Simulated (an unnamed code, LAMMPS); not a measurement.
# A vacancy of O at several sites of amorphous 42Ga2O3-58Al2O3 (mol %) (95 atoms), part 2 of 3

At which site of amorphous 42Ga2O3-58Al2O3 (mol %) (95 atoms) does a vacancy of O cost least, and what about the site decides it?

unnamed code; Kohn-Sham DFT, PBE, PAW (set soft_2), plane waves.

The cell: 16 Ga, 22 Al and 57 O. The quench rate of 100 K/ps far exceeds what a furnace or splat quench reaches. The starting topology of bonds comes from the classical model. Only the Γ point is sampled, in a cell whose shortest periodic width is 10 Å.

So far. Step 2 (Single point at the start): The r.m.s. force at the start is 0.60 eV/Å. Step 3 (Relaxation): The relaxation converged after 14 steps, 3.19 eV below its start, with a largest force component of 0.029 eV/Å.

### 4. Single point at the relaxed geometry

One more single point at the end of the walk gives the fuller output and checks the residual forces.

input.yaml reads:

```yaml
crystal:
  lattice:
    - [9.86095, 0.0, 0.0]
    - [0.0, 9.86095, 0.0]
    - [0.0, 0.0, 9.86095]
  atoms:
    - { symbol: Ga, position: [0.78888, 0.43452, 0.6734] }
    - { symbol: Ga, position: [0.61265, 0.57055, 0.83113] }
    - { symbol: Ga, position: [0.03489, 0.44408, 0.98125] }
    - { symbol: Ga, position: [0.55937, 0.73678, 0.57272] }
    - { symbol: Ga, position: [0.33429, 0.5704, 0.05526] }
    - { symbol: Ga, position: [0.33793, 0.53489, 0.52778] }
    [... 83 atom lines left out ...]
    - { symbol: O, position: [0.30984, 0.74734, 0.96237] }
    - { symbol: O, position: [0.63283, 0.25665, 0.51746] }
    - { symbol: O, position: [0.01799, 0.00751, 0.11058] }
    - { symbol: O, position: [0.226, 0.64141, 0.64345] }
    - { symbol: O, position: [0.51871, 0.17164, 0.19549] }
    - { symbol: O, position: [0.66357, 0.85622, 0.68976] }
kpoints:
  mp_grid: { grid: [1, 1, 1] }
hamiltonian:
  xc: pbe
scf:
  occupations: { method: fixed }
output:
  forces: true
  stress: true
  populations: true
  dos:
    method: { smearing: { sigma: 0.15 } }
    de: 0.1
    projected: { site_lists: { Al: [Al], Ga: [Ga], O: [O] } }
  eigenvalues: true
  write_density: true
  write_potential: true
  volumetric_format: npy
```

Launch:

```
$ dft run input.yaml --threads 4 --pin off --max-ram 8192MiB --backend cpu --events-out ev --progress --plain --runs-dir out
```

Numbers of over 12 decimals in the logs are rounded to 6 here.

Output:

```text
[...]
Crystal: 95 atoms, lattice volume = 958.862 Å³
Basis set: ecut = 420 eV, 18805 PW (Γ), exchange–correlation on 144×144×144 points (8 copies of the dense FFT grid, shifted against one another)
Bands: 403, of which v1, the nominal top of the filled ones, is band 308 counted from 1 (307 counted from 0)
Symmetry: 1 space group operations
[...]
k-points: 1
[...]
SCF iter   1: F=—  HF=-104779.077670 eV  |F-HF|=—  |Δ(HF+E_count)|=         —  Δρ=2.69e-3  dr2=7.27e-2  ethr=1.77e-3  ⟨swp⟩=5.0  Hψ=1401  notcnv=0  defer=92
[...]
SCF iter   9: F=-104779.079935 eV  HF=-104779.079935 eV  |F-HF|=1.46e-9  |Δ(HF+E_count)|=   1.33e-7  Δρ=1.86e-6  dr2=3.41e-8  ethr=1.62e-11  ⟨swp⟩=19.0  Hψ=3492  notcnv=0
SCF 1 converged in 9 iterations: F = -104779.079935 eV  dr2 = 3.41e-8
[...]
SCF converged after 9 iterations
Free energy (F): -104779.079935 eV
[...]
Internal energy: -104779.079935 eV  (E = F + TS)
E sigma→0 (E₀):  -104779.079935 eV
Fermi energy:    7.098433 eV
[...]
--- Forces (eV/Å), atoms counted from 1 ---
  atom   1  Ga     0.02108454    -0.02129921    -0.02834192
  atom   2  Ga    -0.00270770    -0.00317880    -0.00339573
  atom   3  Ga     0.02393226     0.00452577     0.01750950
  atom   4  Ga    -0.02149511     0.01187316     0.00010092
  atom   5  Ga    -0.00929925     0.00864704     0.00332971
  atom   6  Ga    -0.01387170     0.00878939    -0.02269711
  atom   7  Ga     0.01605269     0.01252227     0.00512586
  atom   8  Ga     0.00370166    -0.01131011    -0.00702812
  atom   9  Ga    -0.01038801     0.00561765     0.00625852
  atom  10  Ga    -0.01214984    -0.00903802    -0.00033942
  atom  11  Ga    -0.00768776     0.00035278     0.00032259
  atom  12  Ga    -0.01502570    -0.00280798     0.02601288
  atom  13  Ga    -0.00934631    -0.00680868     0.00437469
  atom  14  Ga     0.02216483     0.00671712    -0.00044234
[...]
atom  94  O      0.01546937    -0.00162953    -0.01069107
  atom  95  O      0.00172072     0.00165464     0.00541741
  max |Σ_I F_I| component: 2.88e-5 eV/Å
--- Stress (GPa, compression-positive) ---
        9.356029      -0.396256      -0.534073
       -0.396246       9.097169       2.268940
       -0.534074       2.268942       6.988128
  P = ⅓ Tr σ = 8.4804 GPa (84.804 kbar)
--- Band table (eV) ---
[...]
--- Löwdin populations: 95 sites ---
  site symbol       q [e]
     0     Ga     11.9776
     1     Ga     11.9560
     2     Ga     11.9436
[...]
94      O      6.6899
  spilling = 0.005417 (of n_electrons = 616.000000)
```

The job ended after 11 s (4 threads of Intel Xeon Platinum 8559C (Emerald Rapids), shared host; peak memory 1.5 GiB; 38 s of CPU time).

Numbers from this run:

| Quantity | Value |
| --- | --- |
| free energy | -104779.0799 eV |
| free energy per atom | -1102.9377 eV/atom |
| SCF cycles | 9 |
| pressure | 8.48 GPa |
| r.m.s. force component | 0.00917 eV/Å |
| longest force | 0.04125 eV/Å |
| Fermi energy | 7.098 eV |
| gap (highest filled to lowest empty level) | 3.172 eV |
| spilling of the projection | 0.005417 |

Löwdin charges by element and coordination (they lack the spilled electrons, 0.035 e an atom on average):

```
element  coordination  atoms  mean charge (e)  spread   least    most
     Al           all     22             1.33  0.0291    1.28    1.38
     Al             4      6             1.36  0.0115    1.34    1.38
     Al             5     11             1.33  0.0171    1.30    1.36
     Al             6      5             1.29    0.01    1.28    1.30
     Ga           all     16             1.05  0.0169    1.02    1.08
     Ga             4      2             1.07  0.0125    1.06    1.08
     Ga             5     10             1.05  0.0107    1.02    1.06
     Ga             6      4             1.04  0.0227    1.02    1.07
      O           all     57           -0.750   0.055  -0.852  -0.633
      O             3     38           -0.761  0.0558  -0.852  -0.633
      O             4     18           -0.725  0.0445  -0.807  -0.638
      O             5      1           -0.798       0  -0.798  -0.798
```

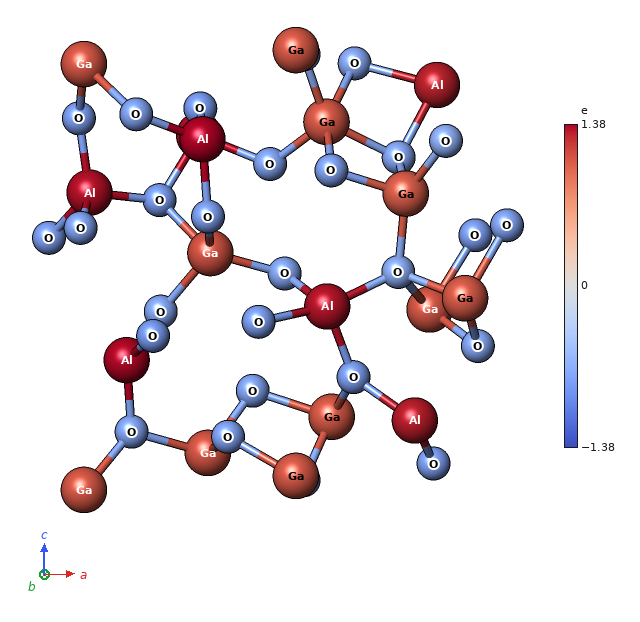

Atoms coloured by Löwdin charge. Drawn is a slice 4 Å thick, seen along the normal of the ac plane.

States in the cell by windows of 1 eV, zero at the Fermi level; the larger projections on atomic orbitals stand beside the total:

```
from (eV)  to (eV)  total   O p  Al p
      -10       -8    0.0   0.0   0.0
       -8       -7    1.8   1.2   0.1
       -7       -6   26.4  17.7   0.9
       -6       -5   31.4  22.5   1.7
       -5       -4   43.6  32.8   3.4
       -4       -3   50.3  40.6   3.4
       -3       -2   56.7  49.4   2.7
       -2       -1   68.3  63.1   1.6
       -1        0   61.3  58.7   0.5
        0        1    2.1   2.0   0.0
        1        2    0.0   0.0   0.0
        2        3    0.2   0.0   0.0
        3        4    1.8   0.1   0.0
        4        5    0.8   0.2   0.1
```

With fixed occupations the program's Fermi level is the highest filled level; weight inside the gap is the broadening of levels at its edges.

Between -20 and -10 eV lie 274 more states.

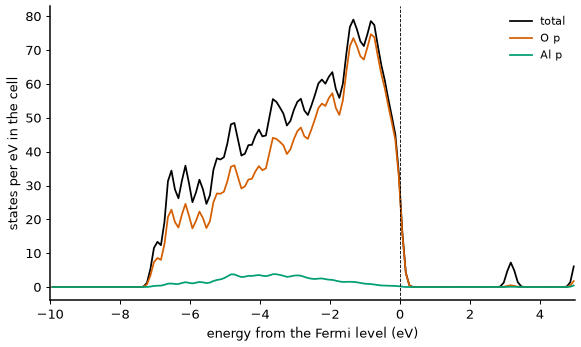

Total and projected density of states, with the broadening of the input.

The levels nearest the highest filled one (over half full), pooled over k-points and spins:

```
level less the highest filled one (eV)  occupation
                                -0.223           2
                                -0.155           2
                                -0.108           2
                               -0.0831           2
                                -0.042           2
                                     0           2
                                  3.17           0
                                  5.08           0
                                  5.16           0
                                  5.32           0
                                  5.40           0
                                  5.53           0
```

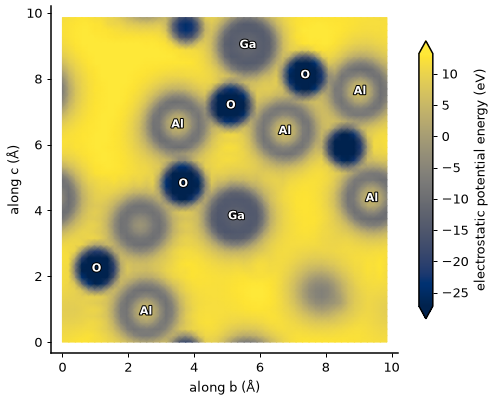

Electrostatic potential energy in the bc plane at fractional x = 0.321, with atoms of Ga and Al and O within 0.2 Å of it. With pseudopotentials it is smooth inside the atoms' cores, unlike the true potential. The map starts off the cell's origin, so that atoms lie inside it.

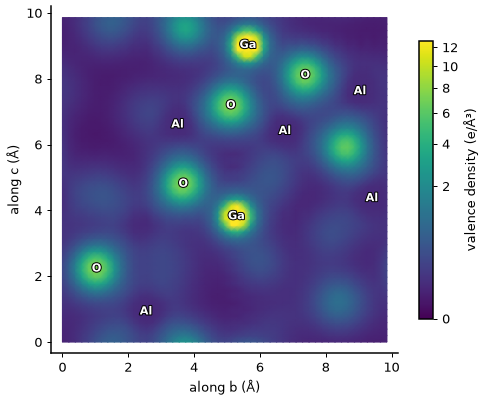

Valence density in the bc plane at fractional x = 0.321, with atoms of Ga and Al and O within 0.2 Å of it. It is the smooth field of the valence electrons, not physical close to the nuclei. The map starts off the cell's origin, so that atoms lie inside it. The colour scale is stretched toward low values.

Between filled and empty levels lie 3.17 eV (at Γ alone); a semilocal functional tends to put such gaps too low. In a disordered cell it changes from sample to sample, and tail or defect levels can set it. Mean Löwdin charges: Al +1.33, Ga +1.05, O -0.75 e (they miss 0.54 % of the electrons, so they add up to more than the cell's charge).

### 5. Vacancy of O, site O56

The site has 3 bonded neighbours (Al3) at 1.80 Å on average, by cutoffs that count no bonds between two metal atoms or like ions. The change is made in the relaxed cell and the atoms are relaxed again, with spin allowed.

input.yaml reads:

```yaml
crystal:
  lattice:
    - [9.86095, 0.0, 0.0]
    - [0.0, 9.86095, 0.0]
    - [0.0, 0.0, 9.86095]
  atoms:
    [... atom lines 1 to 52 left out ...]
    - { symbol: O, position: [0.82852, 0.26088, 0.29082] }
    - { symbol: O, position: [0.15239, 0.52662, 0.11008] }
    - { symbol: O, position: [0.68915, 0.72102, 0.95479] }
    - { symbol: O, position: [0.36851, 0.38067, 0.10955] }
    - { symbol: O, position: [0.98218, 0.7802, 0.31643] }
    - { symbol: O, position: [0.1892, 0.33108, 0.35181] }
    - { symbol: O, position: [0.23646, 0.14793, 0.12442] }
    [... atom lines 60 to 94 left out ...]
magnetization:
  spin_polarized: true
kpoints:
  mp_grid: { grid: [1, 1, 1] }
hamiltonian:
  xc: pbe
scf:
  occupations: { method: fermi_dirac, width: 0.025 }
  lower_state_search: "off"
output:
  forces: true
  eigenvalues: true
relax:
  f_tol: 0.05
  max_steps: 90
```

Output:

```text
[...]
Crystal: 94 atoms, lattice volume = 958.862 Å³
Basis set: ecut = 420 eV, 18805 PW (Γ), exchange–correlation on 144×144×144 points (8 copies of the dense FFT grid, shifted against one another)
Bands: 400, of which v1, the nominal top of the filled ones, is band 305 counted from 1 (304 counted from 0)
Symmetry: 1 space group operations
[...]
k-points: 1
[...]
Starting moments: Σ|m| = 1.8 μB on 3 of 94 sites
[...]
SCF iter   1: F=—  HF=-104247.142640 eV  |F-HF|=—  |Δ(HF+E_count)|=         —  Δρ=6.06e-2 (↑6.06e-2 ↓6.06e-2)  dr2=1.21e2  dr2_m=6.12e-2  M=0.000 μB ∫|m|=0.639 μB  β_m=0.30  ethr=3.10e-3  ⟨swp⟩=6.0  Hψ=3178  notcnv=0  defer=33
[...]
spin=Collinear: Resta preconditioning applied to the charge; magnetization (m = ρ↑ − ρ↓) channel mixes plain (no charge-response kernel on spin).
SCF iter   2: F=—  HF=-104221.094376 eV  |F-HF|=—  |Δ(HF+E_count)|=    2.60e1  Δρ=3.54e-2 (↑3.54e-2 ↓3.54e-2)  dr2=3.83e1  dr2_m=3.68e-2  M=0.000 μB ∫|m|=0.361 μB  β_m=0.30  ethr=3.10e-3  ⟨swp⟩=3.0  Hψ=1541  notcnv=0  defer=175
[...]
SCF iter   6: F=—  HF=-104208.254985 eV  |F-HF|=—  |Δ(HF+E_count)|=   9.32e-2  Δρ=8.87e-4 (↑8.87e-4 ↓8.87e-4)  dr2=1.28e-2  dr2_m=3.00e-3  M=0.000 μB ∫|m|=0.108 μB  β_m=0.30  ethr=2.11e-5  ⟨swp⟩=3.0  Hψ=1142  notcnv=0  defer=174
[...]
spin-set hold released at iteration 6 (site moments contracting): the magnetisation degrees of freedom join the quasi-Newton model from the next iteration; the mixer history was flushed
SCF iter   7: F=—  HF=-104208.261442 eV  |F-HF|=—  |Δ(HF+E_count)|=   6.46e-3  Δρ=6.17e-4 (↑6.06e-4 ↓6.17e-4)  dr2=5.93e-3  dr2_m=1.68e-3  M=0.000 μB ∫|m|=0.084 μB  β_m=0.59  ethr=2.09e-6  ⟨swp⟩=2.0  Hψ=862  notcnv=0  defer=174
[...]
SCF iter  11: F=-104208.271692 eV  HF=-104208.271689 eV  |F-HF|=2.23e-6  |Δ(HF+E_count)|=   7.84e-6  Δρ=8.63e-6 (↑8.63e-6 ↓8.60e-6)  dr2=1.93e-6  dr2_m=2.77e-7  M=0.000 μB ∫|m|=0.001 μB  ethr=1.02e-8  ⟨swp⟩=14.5  Hψ=4428  notcnv=0
WARN: the starting moments were not kept: the SCF closed with an absolute magnetisation of 1.0e-3 μB, where they sum to 1.8 μB in size (3 sites). That is at most 0.1 of that sum. Measured as dr2_m measures the in/out step, that magnetisation stands 3.5e-8 eV from none, [...]
SCF 1 converged in 11 iterations: F = -104208.271692 eV  dr2 = 1.93e-6
[...]
relax step   1: F+E_penalty+E_count = -104208.27169154 eV  Δ(F+E_penalty+E_count) = +0.000e0 eV  max|allowed force component| = 1.672e0 eV/Å  Δτ_max = 0.0000 Å  (11 SCF iters, dr2 threshold 6.25e-5 eV, accepted)
[... from here on, the SCF cycles and remarks between the steps are left out ...]
relax step   2: F+E_penalty+E_count = -104208.66356159 eV  Δ(F+E_penalty+E_count) = -3.919e-1 eV  max|allowed force component| = 8.596e-1 eV/Å  Δτ_max = 0.1815 Å  (6 SCF iters, dr2 threshold 1.00e-4 eV, accepted)
relax step   3: F+E_penalty+E_count = -104208.78636851 eV  Δ(F+E_penalty+E_count) = -1.228e-1 eV  max|allowed force component| = 4.192e-1 eV/Å  Δτ_max = 0.1082 Å  (6 SCF iters, dr2 threshold 4.62e-5 eV, accepted)
relax step   4: F+E_penalty+E_count = -104208.55522176 eV  Δ(F+E_penalty+E_count) = +2.311e-1 eV  max|allowed force component| = 5.835e-1 eV/Å  Δτ_max = 0.2000 Å  (7 SCF iters, dr2 threshold 4.18e-5 eV, rejected (line search))
relax step   5: F+E_penalty+E_count = -104208.83661321 eV  Δ(F+E_penalty+E_count) = -5.024e-2 eV  max|allowed force component| = 8.644e-2 eV/Å  Δτ_max = 0.0581 Å  (10 SCF iters, accepted)
relax step   6: F+E_penalty+E_count = -104208.79165142 eV  Δ(F+E_penalty+E_count) = +4.496e-2 eV  max|allowed force component| = 3.877e-1 eV/Å  Δτ_max = 0.0922 Å  (9 SCF iters, rejected (line search))
relax step   7: F+E_penalty+E_count = -104208.84089366 eV  Δ(F+E_penalty+E_count) = -4.280e-3 eV  max|allowed force component| = 6.578e-2 eV/Å  Δτ_max = 0.0153 Å  (9 SCF iters, accepted)
relax step   8: F+E_penalty+E_count = -104208.84369229 eV  Δ(F+E_penalty+E_count) = -2.799e-3 eV  max|allowed force component| = 3.037e-2 eV/Å  Δτ_max = 0.0163 Å  (7 SCF iters, accepted)
SCF converged after 7 iterations
Magnetization: 0.0000 μB (305.0000 up, 305.0000 down)
Absolute magnetization: 0.0001 μB (∫|ρ↑−ρ↓|, with the PAW one-centre terms)
[...]
Per-site moments (μB) at R_I (Å): [(8.544403845018008e-9, 0.769121), (3.9637192756842366e-9, 0.750035), (-3.851617161178015e-8, 0.776802), (6.3410974486871676e-9, 0.771161), (6.018291352262763e-8, 0.790647), [...]
Free energy (F): -104208.843692 eV
[...]
Internal energy: -104208.843692 eV  (E = F + TS)
E sigma→0 (E₀):  -104208.843692 eV
Fermi energy:    9.483924 eV
[...]
Σ components = -104208.843692   (vs F -104208.843692, Δ=0.00e0)
--- Forces (eV/Å), atoms counted from 1 ---
  atom   1  Ga    -0.01355449    -0.00226076     0.00431979
  atom   2  Ga     0.00982628    -0.00167736    -0.00637018
  atom   3  Ga    -0.00148275    -0.00047529    -0.00443127
  atom   4  Ga     0.00535387    -0.00417783     0.01447016
[...]
atom  94  O      0.00305398    -0.00108315    -0.00203764
  max |Σ_I F_I| component: 1.69e-4 eV/Å
--- Band table (eV) ---
[...]
--- Relaxed structure (8 steps of the walk, 6 accepted, 0 SCFs on fresh bases) ---
  F+E_penalty+E_count = -104208.84369229 eV   max|allowed force component| = 3.037e-2 eV/Å
  atoms:
    - { symbol: Ga, position: [0.789956, 0.432371, 0.675886] }
    - { symbol: Ga, position: [0.609505, 0.571216, 0.830141] }
    - { symbol: Ga, position: [0.034329, 0.443016, 0.983358] }
    - { symbol: Ga, position: [0.560761, 0.739983, 0.573510] }
[...]
- { symbol: O, position: [0.665518, 0.858588, 0.690822] }
```

The job ended after 1.9 min (4 threads; peak memory 2.4 GiB).

The program notes that starting moments were not kept.

The relaxation converged after 8 steps, 0.572 eV below its start, with a largest force component of 0.030 eV/Å.

The surroundings of the place of the removed atom, after relaxation: 10 atoms, nearest first, with positions taken from that point. Atoms keep their numbers of the cell before the removal, where the removed atom was number 56.

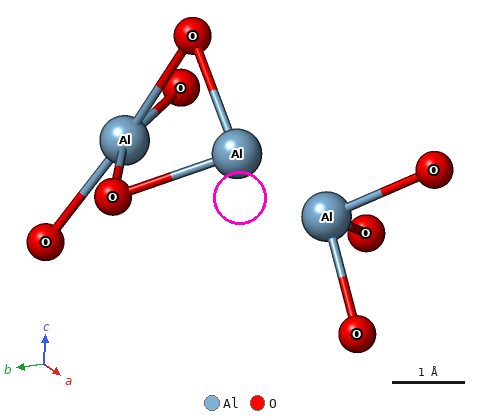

The atoms of the table, within 3.0 Å (arrows a, b, c point along x, y, z); some may hide others. A ring marks the centre wherever it is empty.

```
atom      x      y      z  distance (Å)  bonds
Al31   1.26  -0.67   0.06          1.43      3
Al23  -1.55  -0.82   0.02          1.76      4
Al18  -0.69   1.53   0.81          1.86      5
 O84  -1.92   0.93  -0.52          2.20      4
 O92  -1.47   0.07   1.92          2.41      5
 O74   1.53  -1.13  -1.65          2.51      3
 O60   0.65   1.46   2.03          2.58      3
 O90   1.19  -2.41   0.52          2.74      3
 O83  -0.25   2.96  -0.38          3.00      4
 O81   2.99  -0.30   0.45          3.04      3
```

The column of bonds counts only the pairs O-Al within 2.43 Å, O-Ga within 2.48 Å; other neighbours, such as metal atoms beside each other in a compound, aren't counted, and periodic images can show an atom twice.

The largest move is 0.29 Å, by Al31.

(Continued in part 3 of 3.)

[Logs are printed without paths, hosts, clocks, repeated set-up lines and the standing remarks that a program may print on its own settings, such as how far it seeks lower states.]

[Hosts, paths, dates, database ids (printed as entryN), source tags and the programs' standing remarks are cut or masked in the printed files.]
